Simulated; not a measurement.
# Sc on Ir(111): change of the work function

How does one ordered layer of Sc (fcc site) change the work function of Ir(111), and what dipole does each adsorbate carry?

Calculated with an electronic-structure code; plane-wave DFT, PBE-D3(BJ), built-in PAW, in the first sound run; inputs show where later runs differ.

### Step 1. The structure

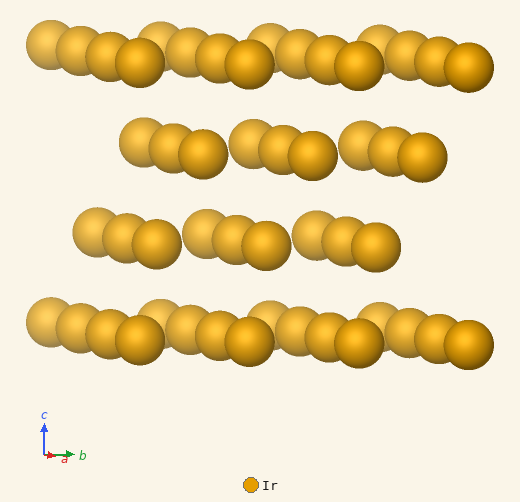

The starting structure, seen from the side, with the c axis up (iridium orange). 3×3×1 cells are drawn. Some periodic images of atoms are drawn too.

The cell holds 4 atoms: 4 Ir. Cell: a = 2.715 Å, b = 2.715 Å, c = 24.651 Å, α = 90.0°, β = 90.0°, γ = 60.0°. Vacuum lies along c.

### Step 2. The clean slab

The bare slab comes first, as the zero from which every change is counted. The two lowest layers are held at bulk places and the upper ones relax. The dipole correction removes the false field that a one-sided slab makes across the periodic vacuum, so each face gets a flat vacuum level of its own.

input.yaml reads:

```yaml
crystal:
  lattice:
    - [2.7152900398, 0.0, 0.0]
    - [1.3576450199, 2.3515101531, 0.0]
    - [0.0, 0.0, 24.6510751011]
  atoms:
    - { symbol: Ir, position: [0.0, 0.0, 0.3650956383] }
    - { symbol: Ir, position: [0.3333333333, 0.3333333333, 0.4550318794] }
    - { symbol: Ir, position: [0.6666666667, 0.6666666667, 0.5449681206] }
    - { symbol: Ir, position: [0.0, 0.0, 0.6349043617] }
kpoints:
  mp_grid: { grid: [13, 13, 1] }
hamiltonian:
  xc: pbe
  dispersion: d3bj
scf:
  occupations: { method: fermi_dirac, width: 0.1 }
  convergence: { dr2_threshold: 1.0e-08 }
efield:
  axis: 3
  dipole_correction: true
  ramp_position: 0.97
  ramp_width: 0.06
relax:
  f_tol: 0.02
  max_steps: 60
  constraints: [{ sites: [0, 1] }]
output:
  write_potential: true
  write_density: true
  volumetric_format: npy
```

Started as:

```
dft run input.yaml --threads 4 --pin off --max-ram 6144MiB --backend cpu --events-out ev --progress --plain --runs-dir out
```

Numbers of over 12 decimals in the logs are rounded to 6 here.

Log:

```text
Engine: dft, aarch64-unknown-linux-gnu
Pseudopotentials: kind: paw
Pseudopotential: Ir, paw, valence charge 17, recommended cutoff 420 eV (normal), Ir.paw
Functional definition: PBE
  parameter kappa = 0.804
  parameter beta = 0.066725
  exchange = pbe_x(kappa = kappa, mu = beta*pi^2/3)
  correlation = pbe_c(beta = beta)
Crystal: 4 atoms, lattice volume = 157.398 Å³
Basis set: ecut = 420 eV, 3101 PW (Γ), exchange–correlation on 40×40×360 points (8 copies of the dense FFT grid, shifted against one another)
Bands: 41, of which v1, the nominal top of the filled ones, is band 34 counted from 1 (33 counted from 0)
Symmetry: 6 space group operations
k-points: 21 of 169 (time reversal used)
Non-local potential: Ir, projectors of the file, l = 0: 3, l = 1: 2, l = 2: 2, l = 3: 1
PAW form: soft (Blöchl's): semilocal exchange-correlation on the pseudo side does not see the compensation charge
PAW one-centre angular grid: Ir, 590 points (default); XC on 64 Gauss nodes
Initial density: superposition of atomic densities (neutral atoms: chi_scale 0, normalization atom), corrected by the library's trained network
Initial wavefunctions: pseudopotential atomic-orbital guess
Functional: x = pbe(κ = 0.804, μ = 0.219515), c = pbe(β = 0.066725)
SCF iter   1: F=—  HF=-47741.683989 eV  |F-HF|=—  |Δ(HF+E_count)|=         —  Δρ=7.51e-3  dr2=5.66e-1  ethr=1.77e-3  p=0.000 e·Å  D=9.34e-15 V/Å  ΔV_dip=-0.00 eV  dr2_dipole=1.02e-7  V_vac-E_F(+/−)=5.19/5.19 eV  ⟨swp⟩=7.9  Hψ=3938  notcnv=0  defer=2
efield: sawtooth ramp at fractional position 0.9700 (set: `efield.ramp_position`, or a place that a band, a saddle search or an elastic batch's reference lends), width 0.0600; the density the first Hamiltonian is built on has a dipole p = 0.000 e·Å; the dipole correction subtracts the counter field D = 9.34e-15 V/Å, which shifts the + side's vacuum level by -0.00 eV against the − side's; the planar-averaged density in the ramp window peaks in size at 1.1e-5 e/Å³
preconditioner: auto → LDOS  [metal: Δε(μ)=0.042 eV  Ē_g=6.292 eV  σ=0.100 eV  W_gap=0.10  n_scr=18 (ndim 8)  ℏωp=17.8 eV  f_vac=0.579  D(μ)=4.60/eV (n_scr^D=18)  β→1.0]
SCF iter   2: F=—  HF=-47741.672725 eV  |F-HF|=—  |Δ(HF+E_count)|=   1.13e-2  Δρ=2.57e-3  dr2=8.39e-3  ethr=8.32e-4  p=0.000 e·Å  D=1.37e-5 V/Å  ΔV_dip=-0.00 eV  dr2_dipole=2.17e-7  V_vac-E_F(+/−)=5.44/5.44 eV  ⟨swp⟩=1.9  Hψ=1062  notcnv=0  defer=4
SCF iter   3: F=—  HF=-47741.670864 eV  |F-HF|=—  |Δ(HF+E_count)|=   1.86e-3  Δρ=1.49e-3  dr2=3.43e-3  ethr=1.23e-5  p=-0.000 e·Å  D=-2.64e-6 V/Å  ΔV_dip=0.00 eV  dr2_dipole=3.95e-10  V_vac-E_F(+/−)=5.51/5.51 eV  ⟨swp⟩=3.8  Hψ=2039  notcnv=0  defer=4
SCF iter   4: F=—  HF=-47741.670056 eV  |F-HF|=—  |Δ(HF+E_count)|=   8.09e-4  Δρ=1.25e-4  dr2=7.23e-5  ethr=5.04e-6  p=-0.000 e·Å  D=-1.70e-6 V/Å  ΔV_dip=0.00 eV  dr2_dipole=9.32e-13  V_vac-E_F(+/−)=5.49/5.49 eV  ⟨swp⟩=2.0  Hψ=1251  notcnv=0  defer=4
SCF iter   5: F=—  HF=-47741.670054 eV  |F-HF|=—  |Δ(HF+E_count)|=   1.91e-6  Δρ=4.33e-5  dr2=6.25e-6  ethr=1.06e-7  p=-0.000 e·Å  D=-1.13e-6 V/Å  ΔV_dip=0.00 eV  dr2_dipole=2.50e-11  V_vac-E_F(+/−)=5.50/5.50 eV  ⟨swp⟩=3.1  Hψ=1767  notcnv=0  defer=4
SCF iter   6: F=—  HF=-47741.670046 eV  |F-HF|=—  |Δ(HF+E_count)|=   7.26e-6  Δρ=1.71e-5  dr2=6.68e-7  ethr=9.19e-9  p=-0.000 e·Å  D=-6.14e-7 V/Å  ΔV_dip=0.00 eV  dr2_dipole=4.66e-11  V_vac-E_F(+/−)=5.50/5.50 eV  ⟨swp⟩=2.1  Hψ=1308  notcnv=0  defer=4
SCF iter   7: F=—  HF=-47741.670047 eV  |F-HF|=—  |Δ(HF+E_count)|=   4.05e-7  Δρ=8.11e-6  dr2=3.52e-7  ethr=9.82e-10  p=-0.000 e·Å  D=-3.27e-7 V/Å  ΔV_dip=0.00 eV  dr2_dipole=6.72e-12  V_vac-E_F(+/−)=5.50/5.50 eV  ⟨swp⟩=3.2  Hψ=1801  notcnv=0  defer=4
SCF iter   8: F=—  HF=-47741.670047 eV  |F-HF|=—  |Δ(HF+E_count)|=   4.54e-8  Δρ=2.37e-6  dr2=1.88e-8  ethr=5.18e-10  p=-0.000 e·Å  D=-1.41e-7 V/Å  ΔV_dip=0.00 eV  dr2_dipole=1.79e-14  V_vac-E_F(+/−)=5.50/5.50 eV  ⟨swp⟩=2.0  Hψ=1234  notcnv=0  defer=4
SCF iter   9: F=-47741.670047 eV  HF=-47741.670047 eV  |F-HF|=6.56e-9  |Δ(HF+E_count)|=   5.40e-8  Δρ=4.55e-7  dr2=3.64e-10  ethr=1.47e-11  p=-0.000 e·Å  D=-2.45e-8 V/Å  ΔV_dip=0.00 eV  dr2_dipole=2.73e-13  V_vac-E_F(+/−)=5.50/5.50 eV  ⟨swp⟩=11.1  Hψ=6494  notcnv=0
SCF 1 converged in 9 iterations: F = -47741.670047 eV  dr2 = 3.64e-10
  greatest PAW one-centre occupation: 1.000 electrons in one spin orbital (limit 2), on the Ir atom at site 2 (counted from 0), in its partial waves of l = 0
relax step   1: F+E_penalty+E_count = -47741.67004684 eV  Δ(F+E_penalty+E_count) = +0.000e0 eV  max|allowed force component| = 3.068e-1 eV/Å  Δτ_max = 0.0000 Å  (9 SCF iters, accepted)
Initial density: handed on by an earlier stage of this run
Initial wavefunctions: those handed on with the density
iter 1 solved again at ethr=1.31e-3 eV; its pass at ethr=3.10e-3 eV (dr2=8.91e-1 eV) is discarded
SCF iter   1: F=—  HF=-47741.671731 eV  |F-HF|=—  |Δ(HF+E_count)|=         —  Δρ=8.24e-3  dr2=8.16e-1  ethr=1.31e-3  p=-0.000 e·Å  D=-3.95e-7 V/Å  ΔV_dip=0.00 eV  dr2_dipole=3.28e-1  V_vac-E_F(+/−)=5.48/5.48 eV  ⟨swp⟩=1.2  Hψ=3244  notcnv=0  defer=4
efield: sawtooth ramp at fractional position 0.9700 (set: `efield.ramp_position`, or a place that a band, a saddle search or an elastic batch's reference lends), width 0.0600; the density the first Hamiltonian is built on has a dipole p = -0.000 e·Å; the dipole correction subtracts the counter field D = -3.95e-7 V/Å, which shifts the + side's vacuum level by +0.00 eV against the − side's; the planar-averaged density in the ramp window peaks in size at 2.8e-6 e/Å³
preconditioner: auto → LDOS  [metal: Δε(μ)=0.012 eV  Ē_g=6.440 eV  σ=0.100 eV  W_gap=0.03  n_scr=18 (ndim 8)  ℏωp=17.8 eV  f_vac=0.587  D(μ)=4.80/eV (n_scr^D=18)  β→1.0]
SCF iter   2: F=—  HF=-47741.660661 eV  |F-HF|=—  |Δ(HF+E_count)|=   1.11e-2  Δρ=2.42e-3  dr2=1.71e-2  ethr=1.20e-3  p=0.004 e·Å  D=4.76e-3 V/Å  ΔV_dip=-0.12 eV  dr2_dipole=4.26e-4  V_vac-E_F(+/−)=5.40/5.51 eV  ⟨swp⟩=2.0  Hψ=1160  notcnv=0  defer=4
SCF iter   3: F=—  HF=-47741.657488 eV  |F-HF|=—  |Δ(HF+E_count)|=   3.17e-3  Δρ=1.86e-3  dr2=2.17e-2  ethr=2.51e-5  p=0.000 e·Å  D=4.58e-4 V/Å  ΔV_dip=-0.01 eV  dr2_dipole=1.21e-4  V_vac-E_F(+/−)=5.48/5.49 eV  ⟨swp⟩=3.0  Hψ=2019  notcnv=0  defer=4
SCF iter   4: F=—  HF=-47741.653517 eV  |F-HF|=—  |Δ(HF+E_count)|=   3.97e-3  Δρ=3.00e-4  dr2=3.32e-4  ethr=2.51e-5  p=0.002 e·Å  D=2.34e-3 V/Å  ΔV_dip=-0.06 eV  dr2_dipole=2.91e-5  V_vac-E_F(+/−)=5.44/5.50 eV  ⟨swp⟩=2.0  Hψ=1304  notcnv=0  defer=4
[...]
SCF iter   8: F=—  HF=-47741.653419 eV  |F-HF|=—  |Δ(HF+E_count)|=   4.13e-7  Δρ=4.42e-6  dr2=1.15e-7  ethr=7.02e-10  p=0.002 e·Å  D=1.73e-3 V/Å  ΔV_dip=-0.04 eV  dr2_dipole=1.04e-8  V_vac-E_F(+/−)=5.45/5.49 eV  ⟨swp⟩=2.3  Hψ=1498  notcnv=0  defer=4
SCF iter   9: F=—  HF=-47741.653419 eV  |F-HF|=—  |Δ(HF+E_count)|=   3.52e-8  Δρ=1.56e-6  dr2=1.36e-8  ethr=1.69e-10  p=0.001 e·Å  D=1.71e-3 V/Å  ΔV_dip=-0.04 eV  dr2_dipole=2.42e-9  V_vac-E_F(+/−)=5.45/5.49 eV  ⟨swp⟩=2.1  Hψ=1221  notcnv=0  defer=4
SCF iter  10: F=-47741.653419 eV  HF=-47741.653419 eV  |F-HF|=2.24e-9  |Δ(HF+E_count)|=   5.29e-9  Δρ=3.85e-7  dr2=2.78e-10  ethr=1.47e-11  p=0.001 e·Å  D=1.70e-3 V/Å  ΔV_dip=-0.04 eV  dr2_dipole=1.03e-11  V_vac-E_F(+/−)=5.45/5.49 eV  ⟨swp⟩=10.9  Hψ=6323  notcnv=0
SCF 2 converged in 10 iterations: F = -47741.653419 eV  dr2 = 2.78e-10
relax step   2: F+E_penalty+E_count = -47741.65341948 eV  Δ(F+E_penalty+E_count) = +1.663e-2 eV  max|allowed force component| = 6.141e-1 eV/Å  Δτ_max = 0.1388 Å  (10 SCF iters, rejected (line search))
iter 1 solved again at ethr=4.47e-4 eV; its pass at ethr=3.10e-3 eV (dr2=3.04e-1 eV) is discarded
SCF iter   1: F=—  HF=-47741.686071 eV  |F-HF|=—  |Δ(HF+E_count)|=         —  Δρ=5.21e-3  dr2=3.47e-1  ethr=4.47e-4  p=0.001 e·Å  D=1.70e-3 V/Å  ΔV_dip=-0.04 eV  dr2_dipole=1.40e-1  V_vac-E_F(+/−)=5.46/5.51 eV  ⟨swp⟩=1.8  Hψ=3057  notcnv=0  defer=4
efield: sawtooth ramp at fractional position 0.9700 (set: `efield.ramp_position`, or a place that a band, a saddle search or an elastic batch's reference lends), width 0.0600; the density the first Hamiltonian is built on has a dipole p = 0.001 e·Å; the dipole correction subtracts the counter field D = 1.70e-3 V/Å, which shifts the + side's vacuum level by -0.04 eV against the − side's; the planar-averaged density in the ramp window peaks in size at 2.6e-6 e/Å³
eigensolver tolerance schedule calibrated: the retry pair's looser diagonalisation under-reported the residual by θ = 0.12 (0.15/decade); ethr = c·dr2/N_el runs at the constant in force after the calibration composes with the one it found (an armed cap, an earlier calibration), c = 4.6e-2
preconditioner: auto → LDOS  [metal: Δε(μ)=0.041 eV  Ē_g=6.346 eV  σ=0.100 eV  W_gap=0.10  n_scr=18 (ndim 8)  ℏωp=17.8 eV  f_vac=0.581  D(μ)=4.74/eV (n_scr^D=18)  β→1.0]
SCF iter   2: F=—  HF=-47741.680189 eV  |F-HF|=—  |Δ(HF+E_count)|=   5.88e-3  Δρ=1.58e-3  dr2=7.30e-3  ethr=2.35e-4  p=-0.001 e·Å  D=-1.54e-3 V/Å  ΔV_dip=0.04 eV  dr2_dipole=3.10e-4  V_vac-E_F(+/−)=5.53/5.49 eV  ⟨swp⟩=2.0  Hψ=1198  notcnv=0  defer=4
SCF iter   3: F=—  HF=-47741.680107 eV  |F-HF|=—  |Δ(HF+E_count)|=   8.20e-5  Δρ=1.22e-3  dr2=9.33e-3  ethr=4.96e-6  p=0.001 e·Å  D=1.43e-3 V/Å  ΔV_dip=-0.04 eV  dr2_dipole=5.64e-5  V_vac-E_F(+/−)=5.46/5.50 eV  ⟨swp⟩=3.0  Hψ=1952  notcnv=0  defer=4
SCF iter   4: F=—  HF=-47741.678368 eV  |F-HF|=—  |Δ(HF+E_count)|=   1.74e-3  Δρ=1.77e-4  dr2=1.12e-4  ethr=4.96e-6  p=0.000 e·Å  D=2.75e-4 V/Å  ΔV_dip=-0.01 eV  dr2_dipole=1.99e-7  V_vac-E_F(+/−)=5.49/5.49 eV  ⟨swp⟩=2.2  Hψ=1466  notcnv=0  defer=4
SCF iter   5: F=—  HF=-47741.678347 eV  |F-HF|=—  |Δ(HF+E_count)|=   2.12e-5  Δρ=7.86e-5  dr2=3.18e-5  ethr=7.60e-8  p=0.000 e·Å  D=4.90e-4 V/Å  ΔV_dip=-0.01 eV  dr2_dipole=3.11e-6  V_vac-E_F(+/−)=5.48/5.50 eV  ⟨swp⟩=3.0  Hψ=1878  notcnv=0  defer=4
SCF iter   6: F=—  HF=-47741.678343 eV  |F-HF|=—  |Δ(HF+E_count)|=   4.60e-6  Δρ=2.13e-5  dr2=1.92e-6  ethr=2.16e-8  p=0.000 e·Å  D=5.69e-4 V/Å  ΔV_dip=-0.01 eV  dr2_dipole=1.78e-7  V_vac-E_F(+/−)=5.48/5.50 eV  ⟨swp⟩=2.1  Hψ=1424  notcnv=0  defer=4
SCF iter   7: F=—  HF=-47741.678337 eV  |F-HF|=—  |Δ(HF+E_count)|=   5.21e-6  Δρ=8.38e-6  dr2=1.45e-7  ethr=1.31e-9  p=0.001 e·Å  D=5.99e-4 V/Å  ΔV_dip=-0.01 eV  dr2_dipole=5.96e-10  V_vac-E_F(+/−)=5.48/5.50 eV  ⟨swp⟩=3.0  Hψ=1689  notcnv=0  defer=4
SCF iter   8: F=—  HF=-47741.678338 eV  |F-HF|=—  |Δ(HF+E_count)|=   1.79e-7  Δρ=2.09e-6  dr2=2.51e-8  ethr=9.85e-11  p=0.001 e·Å  D=6.30e-4 V/Å  ΔV_dip=-0.02 eV  dr2_dipole=7.71e-10  V_vac-E_F(+/−)=5.48/5.50 eV  ⟨swp⟩=2.5  Hψ=1407  notcnv=0  defer=4
SCF iter   9: F=-47741.678338 eV  HF=-47741.678338 eV  |F-HF|=4.98e-9  |Δ(HF+E_count)|=   7.94e-9  Δρ=6.59e-7  dr2=1.23e-9  ethr=6.79e-12  p=0.001 e·Å  D=6.41e-4 V/Å  ΔV_dip=-0.02 eV  dr2_dipole=2.72e-12  V_vac-E_F(+/−)=5.48/5.50 eV  ⟨swp⟩=10.7  Hψ=6404  notcnv=0
SCF 3 converged in 9 iterations: F = -47741.678338 eV  dr2 = 1.23e-9
relax step   3: F+E_penalty+E_count = -47741.67833757 eV  Δ(F+E_penalty+E_count) = -8.291e-3 eV  max|allowed force component| = 1.764e-2 eV/Å  Δτ_max = 0.0550 Å  (9 SCF iters, accepted)
NSCF: frozen V_eff on 21 k-points
the band table was solved once a step of the walk had ended and its energy, with any forces and stress, was formed, with the checks that follow a solve (4293 applications of the Hamiltonian). They found nothing against the state; the energy, forces and stress were not computed again (output.eigenvalues in the input reference)
WARN: The output density's exchange-correlation potential varies sharply where the density is thin. Do not read a vacuum level from v_tot or v_xc, or from such a field of the output density. On a cell that repeats whose density bears no net charge and no dipole along the vacuum's axis use v_es (v_loc + v_h of the components); under efield.dipole_correction with no amplitude use v_es + v_field, which holds any externa [...]
SCF converged after 9 iterations
Free energy (F): -47741.678338 eV
Harris-Foulkes:  -47741.678338 eV  (|F-HF|=4.98e-9)
Internal energy: -47741.523027 eV  (E = F + TS)
E sigma→0 (E₀):  -47741.600682 eV
Entropy (-TS):   -0.155310 eV (-38.828 meV/atom)
Fermi energy:    5.740628 eV
Dipole field:    D = 0.000644 V/Å  (p = 0.000560 e·Å, saw-weighted, corrected)
Work function:   Φ+ = 5.4806 eV   Φ− = 5.4965 eV
Levels:          The Fermi level and band energies are counted from a zero that moves with the ramp; work functions are not
--- Per-component energies (eV) ---
  E_band       = -1672.792010
  E_kinetic    = 2487.160411
  E_local      = -118173.513080  (includes V_loc(G=0)·N_el)
  E_nonlocal   = 291.734308
  E_hartree    = 57922.878878
  E_xc         = -1068.931066
  E_vxc        = -1196.309754  (∫ρ·V_xc dr)
  E_paw        = -36893.665590  (= ΣΔE_a)
  E_vpaw       = -927.618916  (= ΣTr[D̂ρ^β])
  E_aug_tail   = 0.000220  (compensation charges beyond the density's cutoff)
  E_efield     = 0.000000  (sawtooth field / dipole correction)
  E_vefield    = 0.000915  (∫n·V_field dr)
  E_ewald      = 47694.983106
  E_disp       = -2.170213  (pairwise vdW)
  E_smearing   = -0.155310  (= −TS)
  E_closure    = 0.000000  (closes the sum)
  Σ components = -47741.678338   (vs F -47741.678338, Δ=0.00e0)
--- Forces (eV/Å), atoms counted from 1 ---
  atom   1  Ir     0.00000000    -0.00000000     0.25646006
  atom   2  Ir    -0.00000000    -0.00000000    -0.27151084
  atom   3  Ir    -0.00000000     0.00000000    -0.00260308
  atom   4  Ir    -0.00000000     0.00000000     0.01764402
  max |Σ_I F_I| component: 9.83e-6 eV/Å
--- Band table (eV; the first three rows and the last of 21) ---
  k-point 0: bands = [... 30 lower, 2.8575, 4.5232, 4.5232, 4.9024, 4.9024, 5.0336, 5.8638, 5.8638, ... 3 higher]
  k-point 1: bands = [... 30 lower, 3.0310, 4.3168, 4.3746, 4.4684, 4.9416, 4.9553, 5.2876, 5.8617, ... 3 higher]
  k-point 2: bands = [... 30 lower, 3.5204, 3.7569, 3.9342, 4.2707, 4.4923, 4.9809, 5.7346, 5.8550, ... 3 higher]
  k-point 20: bands = [... 30 lower, 4.4326, 4.4598, 5.4830, 6.0541, 6.1892, 6.4250, 10.6234, 11.7665, ... 3 higher]
--- Relaxed structure (3 steps of the walk, 2 accepted, 0 SCFs on fresh bases) ---
  F+E_penalty+E_count = -47741.67833757 eV   max|allowed force component| = 1.764e-2 eV/Å
  atoms:
    - { symbol: Ir, position: [0.0, 0.0, 0.365096] }
    - { symbol: Ir, position: [0.333333, 0.333333, 0.4550318794] }
    - { symbol: Ir, position: [0.666667, 0.666667, 0.543808] }
    - { symbol: Ir, position: [-2.595876351069127e-18, 0, 0.632674] }
```

Wall time 9.6 s (4 threads of Arm Neoverse V2, shared host); peak memory 0.47 GiB; 37 s of CPU time.

Relaxation path:

| step | energy less that of the first step (eV) | largest force component (eV/Å) |
| --- | --- | --- |
| 1 | 0.0000 | 0.3068 |
| 2 | 0.0166 | 0.6141 |
| 3 | -0.0083 | 0.0176 |

Relaxation step 2 was tried and not accepted.

Forces are held to the 6 operations that the run works with; a distortion that breaks them can't arise in this run.

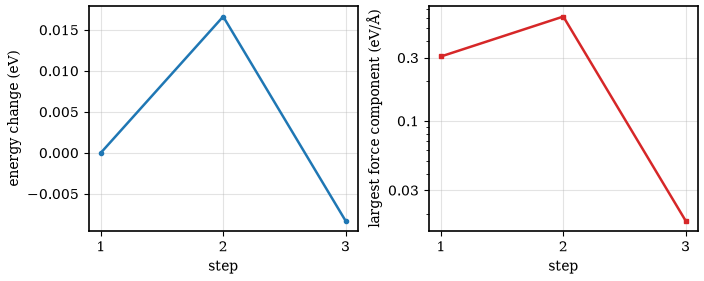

Energy and largest force along the relaxation.

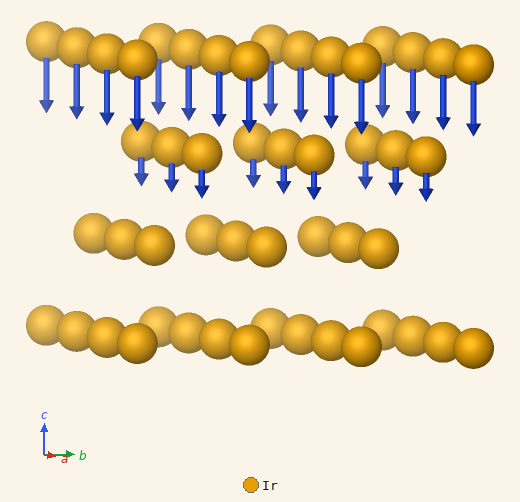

Displacements in the relaxation, exaggerated; the longest in the cell stands for 0.05 Å. 3×3×1 cells are drawn. Some periodic images of atoms are drawn too.

The atoms that moved most (Å):

| atom | dx | dy | dz | length |
| --- | --- | --- | --- | --- |
| Ir4 | 0.000 | 0.000 | -0.055 | 0.055 |
| Ir3 | 0.000 | 0.000 | -0.029 | 0.029 |

The relaxed structure:

```xyz
4
Lattice="2.7153 0.0000 0.0000 1.3576 2.3515 0.0000 0.0000 0.0000 24.6511" Properties=species:S:1:pos:R:3
Ir    0.0000    0.0000    9.0000
Ir    1.3576    0.7838   11.2170
Ir    2.7153    1.5677   13.4055
Ir    0.0000    0.0000   15.5961
```

Numbers from this step:

```
energy at zero smearing   : -47741.6007 eV
work function, upper face : 5.481 eV
dipole along the normal   : 5.60e-4 e·Å
```

Running mean over 2.217 Å of the planar mean; the ramp of the sawtooth is left out. Table of electron's electrostatic potential energy less the Fermi level by z:

| z (Å) | electron's electrostatic potential energy less the Fermi level (eV) |
| --- | --- |
| 4 | 5.50 |
| 5 | 5.49 |
| 6 | 5.42 |
| 7 | 4.28 |
| 8 | -5.47 |
| 9 | -12.7 |
| 10 | -13.3 |
| 11 | -13.6 |
| 12 | -13.9 |
| 13 | -13.8 |
| 14 | -13.7 |
| 15 | -13.4 |
| 16 | -11.5 |
| 17 | -0.286 |
| 18 | 5.08 |
| 19 | 5.45 |
| 20 | 5.48 |
| 21 | 5.48 |

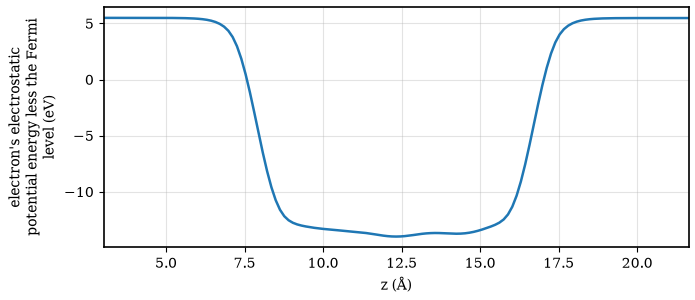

Electron's electrostatic potential energy less the Fermi level, plotted against z.

The relaxation took 3 steps and lowered the energy by 0.0083 eV; the largest force on the free atoms ends at 0.018 eV/Å.

The work function of the upper face is 5.48 eV.

(Continued in part 2 of 4.)

[Logs are printed without paths, hosts, clocks, repeated set-up lines and the standing remarks that a program may print on its own settings, such as how far it seeks lower states.]

[Hosts, paths, dates, database ids (printed as entryN), source tags and the programs' standing remarks are cut or masked in the printed files.]

[Maps of the electrostatic potential energy from the program leave out the sawtooth potential of an applied field or a dipole correction, so their vacuum need not be flat; planar profiles and work functions include it.]
